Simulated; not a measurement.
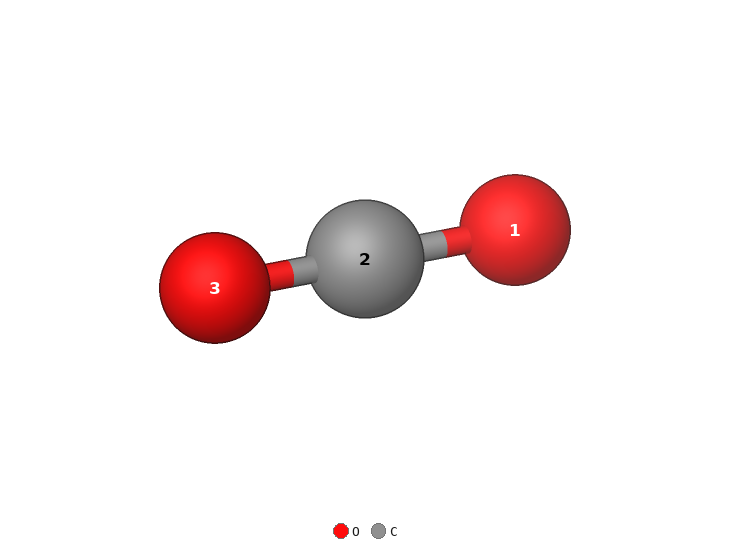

Atoms carry their numbers in the input. The computed structure is the end point of a PBE0-D4/def2-TZVP optimisation.

List the bonds and their lengths.

```
 bond  length (Å)
O1–C2       1.157
C2–O3       1.157
```

Cost: the PBE0-D4/def2-TZVP relaxation behind this (3 atoms in its input) needed 1.3 s (wall time) on 8 threads of Arm Neoverse V1. The host was shared with other jobs. The program was a development build.
